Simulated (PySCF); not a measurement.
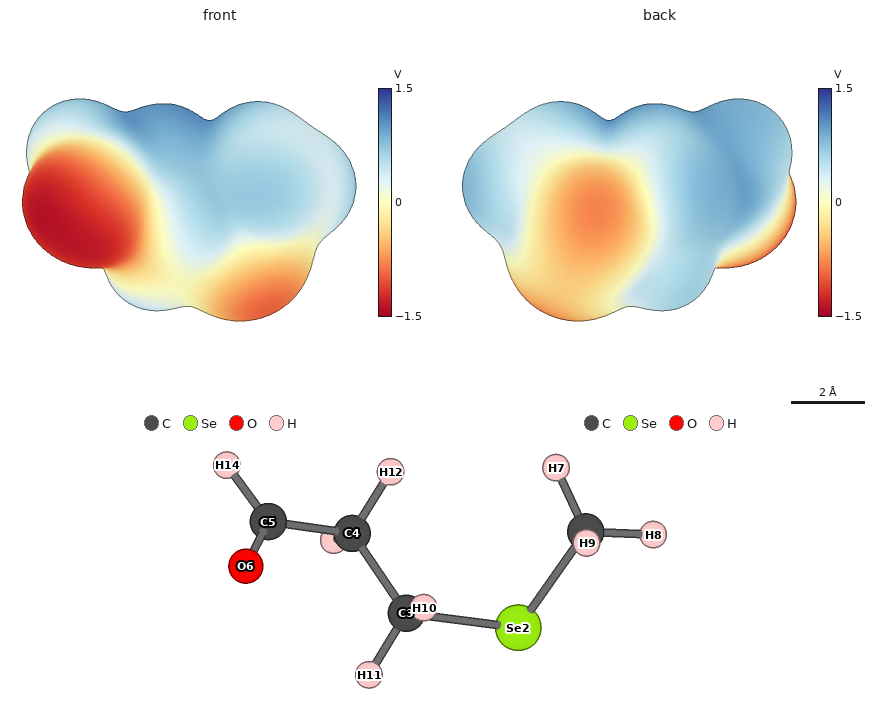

Figure 1: C$_{4}$H$_{8}$OSe. The molecular electrostatic potential painted on the density surface at 0.001 e/bohr³, seen from the front and from behind; red is negative and blue positive. The bare structure is drawn below in the same view.

Geometry: GFN2-xTB.

All numbers below come from PBE0/pcSseg-1, SCF density, gas phase, non-relativistic in PySCF.

```xyz
14

C    -2.4508    0.1020   -0.1598
Se   -1.2688    0.7357   -1.5823
C     0.3141    1.1101   -0.4731
C     1.0571   -0.1492   -0.0625
C     2.2387    0.1456    0.8168
O     2.5634    1.2275    1.2134
H    -2.0692   -0.8264    0.2579
H    -3.4261   -0.0713   -0.6054
H    -2.5232    0.8681    0.6080
H    -0.0237    1.6698    0.4004
H     0.9572    1.7564   -1.0717
H     0.4035   -0.8316    0.4895
H     1.4131   -0.6941   -0.9414
H     2.8140   -0.7631    1.0880
```

Which sites attract a positive test charge, and which a negative one?

Answer. A positive charge is drawn to the negative regions and a negative charge to the positive ones. The most negative region (about −1.4 V) lies over O6, the most positive (about +1.0 V) over C5, H7 and H12. O6 is the likeliest acceptor of a hydrogen bond.

How polar is the molecule by this calculation?

Answer. Its dipole moment is 2.52 D.

Cost: the PBE0/pcSseg-1 NMR shielding run behind this (14 atoms in its input) took 34 s of wall time on one thread of Intel Xeon Platinum 8488C, with a peak memory of 0.85 GiB. The host was shared with other jobs.
